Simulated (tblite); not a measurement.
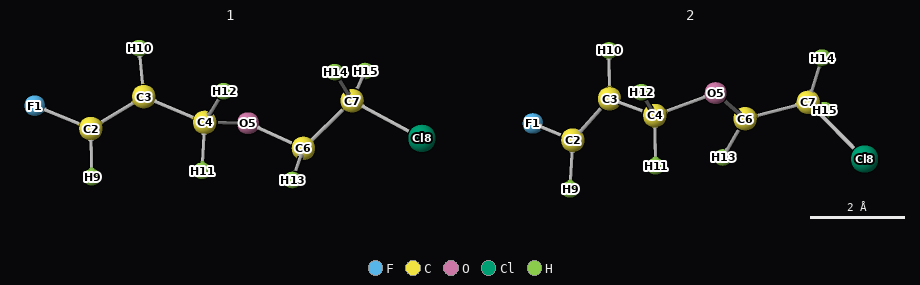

Two geometries of C5H7ClFO (multiplicity 2), drawn at one scale. One is the start of a relaxation, the other its converged end. The picture is a ball-and-stick view, seen at a tilt.

All numbers below come from tblite, GFN2-xTB geometry optimisation, gas phase. 

> Which of the two is the end point?

Structure 2 is the relaxed one. Over 180 geometry steps the energy falls by 0.915 eV. The largest move after the best rigid fit is that of O5, 1.83 Å. Largest moves by element: O 1.83 Å, H 1.46 Å, F 1.34 Å, C 0.98 Å, Cl 0.59 Å. Among the contacts that change: C7–Cl8 1.802 → 1.964 Å, C6–C7 1.506 → 1.416 Å, C6–H13 1.137 → 1.080 Å, C7–H14 1.121 → 1.083 Å. Among the angles between lasting bonds that change: C7–C6–H13 110.3° → 122.1°, O5–C6–H13 109.0° → 118.0°, C4–O5–C6 108.2° → 116.6°. Among other motions, groups turn about C4–O5 by about 115°. The run took 1.3 s on 1 thread of Arm Neoverse V1, on a shared host.
